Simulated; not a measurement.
SF2: single-point calculation

System: SF2 (sulfur difluoride).
Method: B3LYP/def2-TZVPP, RKS.

The geometry was optimised with wB97X-V/def2-SVP.

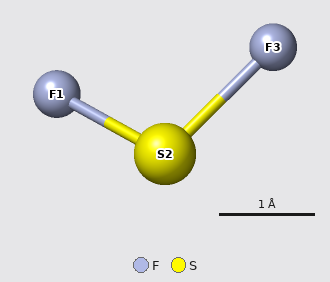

Fig. 1: The structure (ball-and-stick view, seen at a tilt; atoms are numbered from 1 in the order of the input). Bond lengths as drawn: F–S 1.61 Å.

**The input**
```yaml
crystal:
  periodic: [false, false, false]
  atoms:
    - {symbol: F, position_ang: [0.445418, 1.134290, 0.370279]}
    - {symbol: S, position_ang: [-0.608184, 0.127832, -0.318494]}
    - {symbol: F, position_ang: [0.162756, -1.262111, -0.051785]}
basis:
  gaussian:
    orbitals: def2-TZVPP
hamiltonian:
  xc: {name: B3LYP}
```

Command:
```bash
dft run in.yaml --threads 1 --pin off --max-ram 3480MiB --events-out events.jsonl --progress --plain --runs-dir runs
```

**The program's output**
```
Functional definition: B3LYP
  name "B3LYP"
  parameter a0 = 0.2
  parameter ax = 0.72
  parameter ac = 0.81
  exchange = (1 - a0 - ax)*slater_x + ax*b88_x + a0*exact_x
  correlation = (1 - ac)*vwn_rpa_c + ac*lyp_c
608 factors; their error is unknown
mean field evaluation 1: about -16268.9846 eV, gradient 3.9e1 eV
mean field evaluation 2: about -16263.6666 eV, gradient 7.2e1 eV
mean field evaluation 4: about -16270.9479 eV, gradient 8.6e-1 eV
mean field evaluation 8: about -16270.9755 eV, gradient 1.4e-1 eV
mean field -16270.97547461 eV, -597.9473198288 hartree, gradient 5.1e-5 eV, S^2 0.000000; 0 other end points of the search recorded, 0 dependent functions left out
reference -16270.97562405 eV, -597.9473253205 hartree; 17, 17 occupied and 87, 87 virtual orbitals, 608 factors
Total energy: -16270.97562405 eV, -597.9473253205 hartree
```

**Key numbers**

```json
{"quantity": "outcome", "value": "converged"}
{"quantity": "total energy", "value": "−597.947325 hartree"}
{"quantity": "basis functions", "value": "104"}
{"quantity": "SCF solution under orbital rotations", "value": "stable"}
{"quantity": "hardware", "value": "1 thread of Arm Neoverse V1, 24 GiB of memory available, shared host"}
{"quantity": "wall time", "value": "1.2 s"}
{"quantity": "peak memory", "value": "0.14 GiB"}
```
